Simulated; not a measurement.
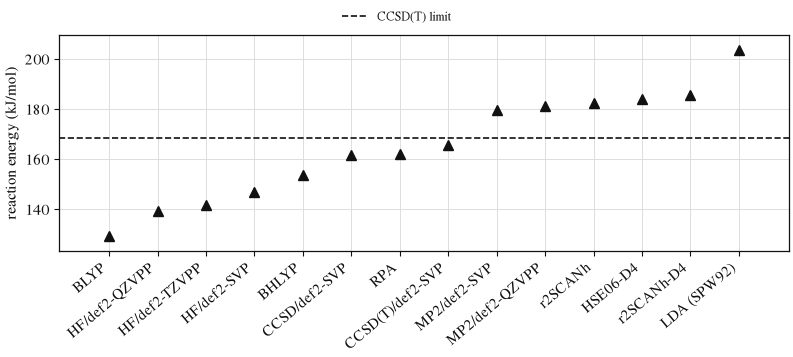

Electronic reaction energy of CH₇ClGeSi ([CH3][GeH]([SiH3])[Cl]) → CH₄Ge ([CH3][GeH]) [singlet] + SiH₃Cl ([SiH3]Cl) (SMILES in brackets) at several levels (functionals in def2-TZVPP unless a basis is named), isolated molecules at PBE0-D4 triple-zeta geometries, minima by their frequencies, no zero-point or thermal terms. The line is frozen-core CCSD(T) at the basis limit (MP2 extrapolated from triple and quadruple zeta, plus CCSD(T) less MP2 in a smaller set). RPA holds a correlation term that converges slowly with the basis, so part of the distance to the limit is basis error. No dispersion term is added to BLYP, BHLYP and r2SCANh. The distance of HF/def2-SVP, CCSD/def2-SVP, CCSD(T)/def2-SVP, MP2/def2-SVP and MP2/def2-QZVPP to the limit includes basis error. The limit lies 7.6 kJ/mol from CCSD(T)/def2-TZVPP, so the line itself is uncertain by a part of that.

What range do the values span, the line included?

From 129.3 kJ/mol (BLYP) to 203.6 kJ/mol (LDA (SPW92)).

Which level comes closest to the line (CCSD(T) limit), and which misses most?

Closest CCSD(T)/def2-SVP (165.5 kJ/mol), against 168.2 kJ/mol; farthest BLYP (129.3 kJ/mol).

Known limits of this run: no scalar relativity up to krypton; outer-core shells are correlated without core-valence functions, which makes the correlated values less sure.
